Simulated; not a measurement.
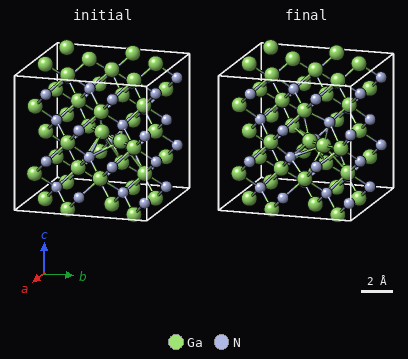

The structure of a defect cell of composition Ga33N32 before (left) and after (right) a relaxation, at one scale.

A ball-and-stick model of the cell of the calculation (origin shifted), seen slightly off an axis.

Level of theory: DFT, PBEsol, PAW, plane waves. Set-up: plane-wave cutoff 420 eV; k-point mesh 1 × 1 × 1; mesh shifted by (0.25, 0.25, 0.25); collinear spin; atoms relaxed in a fixed cell; force threshold 0.03 eV/Å; at most 80 steps.

### Describe what moved and what it gained.

Over 16 geometry steps the energy falls by 42.338 eV per cell of the calculation. The largest force component goes from 94 to 0.025 eV/Å. The largest move is that of a Ga atom, 0.68 Å along [2 2 −3]. By element the largest moves are Ga 0.68 Å, N 0.53 Å. The lattice vectors keep their values. Some distances before and after: Ga–N 1.132 → 1.896 Å, Ga–N 1.168 → 1.824 Å, Ga–Ga 1.851 → 2.467 Å, Ga–Ga 2.676 → 2.228 Å. New bonds form: Ga–Ga (2.68 → 2.23 Å). Bond angles that change, for instance: N–Ga–N 84.8° → 119.2°, Ga–Ga–N 91.6° → 114.5°, Ga–N–Ga 137.2° → 114.4°.

Timing: the PBEsol relaxation behind this (65 atoms in its input) took 31 s of wall time on one NVIDIA GB300 GPU, with 8 threads of Arm Neoverse V2. The command was `dft run in.yaml --threads 8 --pin off --max-ram 118750MiB --runs-dir r --events-out ev --progress --plain --backend cuda --devices 0,`. The host was shared with other jobs. The program was a development build.
